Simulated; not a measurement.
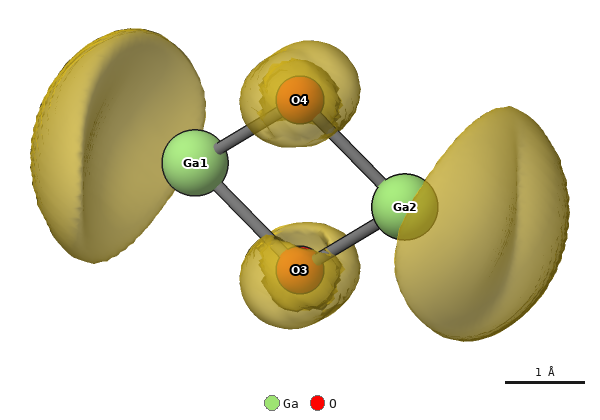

Figure. Ga₂O₂ (triplet). Isosurface of the ELF at 0.8 (yellow), seen at a tilt. Only the valence region is drawn (cores and ρ < 0.01 e/Å³ removed).

Geometry: PBE-D4/def2-SVP.

The calculation used UKS PBE0-D4/def2-TZVP.

Input file:

```
crystal:
  periodic: [false, false, false]
  atoms:
    - {symbol: Ga, position_ang: [0.478151, 1.162087, 0.861103]}
    - {symbol: Ga, position_ang: [-0.477922, -1.161467, -0.860614]}
    - {symbol: O, position_ang: [-0.867648, -0.203944, 0.756422]}
    - {symbol: O, position_ang: [0.867419, 0.203333, -0.756901]}
basis:
  gaussian: {orbitals: def2-TZVP, initial_orbitals: start.molden}
magnetization: {spin_polarized: true, initial_magnetization: 2}
hamiltonian: {xc: pbe0, dispersion: d4}
scf: {omitted_lower_state_checks: [starts]}
output: {orbitals: {seedname: orbitals}}
```

Command:

```sh
dft run in.yaml --threads 4 --pin off --events-out ev --progress --plain --max-ram 3916MiB
```

### Identify the bonds, lone pairs and shells in this picture.

At this value the surface marks out two lobes on Ga, pointing away from the bonds (non-bonding electrons) and two regions wrapped around O (the valence shell of each).

Values along some short contacts:
Ga–O (1.92 Å): the ELF peaks at about 0.80 in the valence shell of O, 0.6 Å from its nucleus, and is about 0.20 at the midpoint.

Time and hardware: the PBE0-D4/def2-TZVP single point behind this (4 atoms in its input) took 3.6 s of wall time on 4 threads of Arm Neoverse V2. The host was shared with other jobs. The program was a development build.
